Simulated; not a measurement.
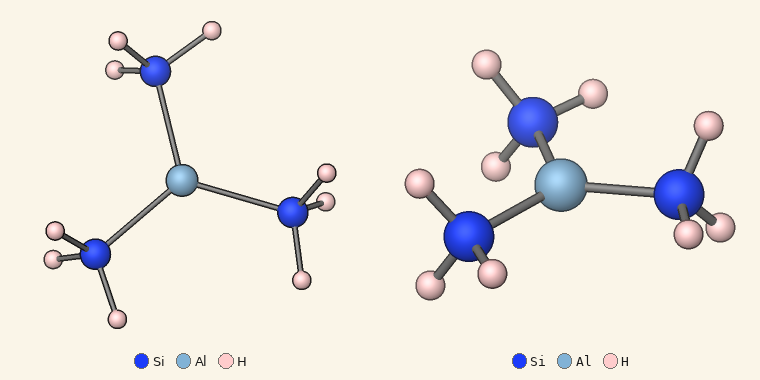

Source: calculation with the program.

The same structure drawn twice, from different directions.

Identify the structure.

Formula AlH9Si3. SMILES: `[SiH3][Al]([SiH3])[SiH3]`. Among its groups: Si–H bond. Coordination: 3 Si tetrahedral; 1 Al trigonal planar.

The run behind this (13 atoms in its input) took 6 s of wall time on 4 threads of Arm Neoverse V2. The host was shared, and the program was a development build.
